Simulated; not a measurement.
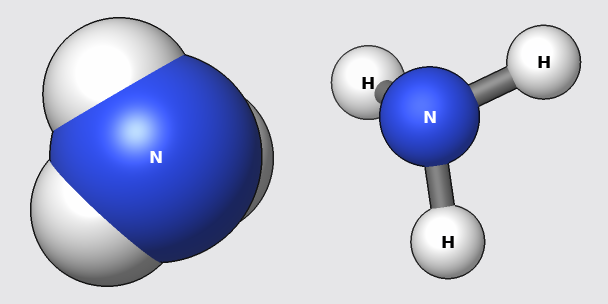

The same structure drawn twice, from different directions.

The geometry was computed by an optimisation with PBE0-D4/def2-TZVP.

Question: Which formula does it have?

Answer: NH₃, 4 atoms: 1 nitrogen and 3 hydrogen.

Question: How many sets of symmetry-equivalent atoms are there?

Answer: 2: 3 H, 1 N.

Question: What is the point group of this geometry?

Answer: C3v.

Question: Count the bonded pairs by element.

Answer: 3 N–H. Sticks follow a distance rule.

More results for the same structure follow; atom numbers are the same in all pictures, views and colours differ.

**Geometry**

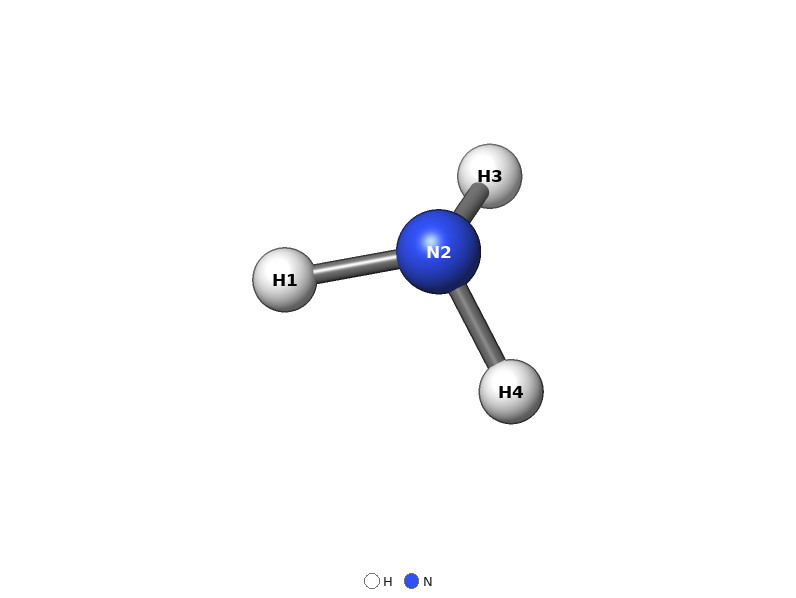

Atoms carry their numbers in the input.

List the bonds and their lengths.

```csv
bond,length (Å)
H1–N2,1.012
N2–H3,1.012
N2–H4,1.012
```

**Electronic properties**

Method: RKS PBE0-D4/def2-TZVP.

Question: Give the dipole moment at this level.

Answer: 1.69 D.

Question: Estimate the harmonic zero-point energy.

Answer: 90.5 kJ/mol.

**Thermal motion**

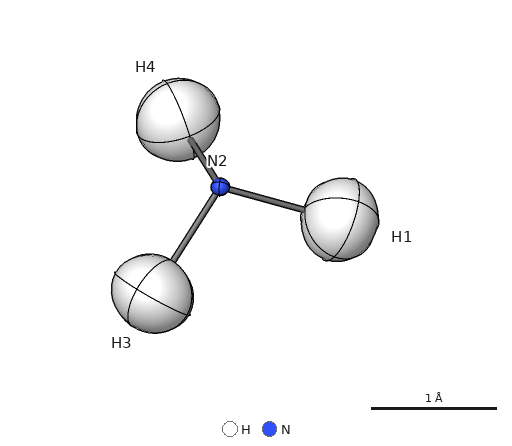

Displacement ellipsoids at the 50 % level, enlarged 3 times, from the internal vibrations of the free molecule (harmonic, no overall translation or rotation; no half-axis is drawn under 0.075 Å). Vibrations computed with RKS PBE0-D4/def2-TZVP. Temperature: 400 K.

Give the displacement parameters, one line for each set of equivalent atoms.

| atom | U_eq (Å²) | rms amplitudes (Å) |
| --- | --- | --- |
| H1, H3, H4 | 0.0052 | 0.066, 0.074, 0.075 |
| N2 | 0.00011 | 0.008, 0.008, 0.014 |

**Charges**

The questions are on Mulliken charges. Properties computed with RKS PBE0-D4/def2-TZVP.

List the Mulliken charges.

| atom | value (e) |
| --- | --- |
| H1 | 0.23 |
| N2 | −0.70 |
| H3 | 0.23 |
| H4 | 0.23 |

Mulliken values depend strongly on the basis set and can even reverse the polarity of a bond.

Wall times with 4 atoms in the input: PBE0-D4/def2-TZVP relaxation, 1.4 s; PBE0-D4/def2-TZVP vibrational analysis, 3.5 s. They ran on 8 threads of Intel Xeon at 2.5 GHz. Launch command: `dft run in.yaml --threads 8 --pin off --events-out ev --progress --plain --max-ram 19148MiB`. Each time covers all that its run computed. The hosts were shared, and the program was a development build.
